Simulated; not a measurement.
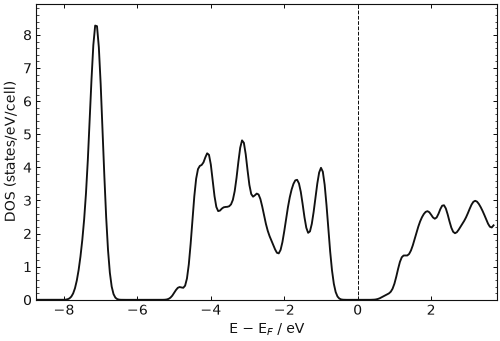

Density of states. Energies are counted from the Fermi level. The curve is built from the levels of the k mesh with Gaussians 0.3 eV wide, which also blur the band edges.

This input was run:

```
crystal:
  lattice:
    - [1.7092983058, 0.986863839, 10.1770824471]
    - [-1.7092983058, 0.986863839, 10.1770824471]
    - [0.0, -1.9737276719, 10.1770824477]
  atoms:
    - { symbol: Sr, position: [0.0, 0.0, 0.0] }
    - { symbol: Sn, position: [0.4284857333, 0.4284857333, 0.4284857333] }
    - { symbol: Sn, position: [0.5715142667, 0.5715142667, 0.5715142667] }
    - { symbol: "N", position: [0.2780944331, 0.2780944331, 0.2780944331] }
    - { symbol: "N", position: [0.7219055669, 0.7219055669, 0.7219055669] }
kpoints:
  mp_grid: { grid: [10, 10, 10] }
  band_path:
    path:
      - [0.0, 0.0, 0.0]
      - [0.5, 0.5, 0.5]
      - [0.8270646458, 0.1729353542, 0.5]
      - [0.5, -0.1729353542, 0.1729353542]
      - [0.5, 0.0, 0.0]
      - [0.3364676771, -0.3364676771, 0.0]
      - [0.6635323229, 0.0, 0.3364676771]
      - [0.5, 0.0, 0.5]
    npoints: 1
hamiltonian:
  xc: r2scan
  dispersion: rvv10
scf:
  occupations: { method: fermi_dirac, width: 0.03 }
  n_extra_bands: 5
output:
  forces: true
  stress: true
  eigenvalues: true
  write_density: true
  write_potential: true
  elf: true
  volumetric_format: npy
```

Run as:
```bash
dft run input.yaml --threads 2 --pin off --max-ram 2211MiB --backend cpu --events-out ev --progress --plain --runs-dir out
```

**Is there a gap at the Fermi level, and how wide?**

There is a gap; over the k points computed it is 1.48 eV (indirect; the smallest direct gap is 1.68 eV).

**Where is the tallest peak of the filled states in the window?**

Within the window shown, the tallest peak of the filled states lies 6.4 eV under the valence-band top, at about 8.3 states per eV and cell.

**How wide is the upper valence band?**

The upper group of valence states starts about 4.1 eV under the valence-band top (which lies at −0.7 eV on this axis), with a gap beneath it; it holds about 12 electrons a cell.

The r2SCAN+rVV10 single point behind this (5 atoms in its input) took 46 s of wall time on 2 threads of Arm Neoverse V1. The host was shared, and the program was a development build.
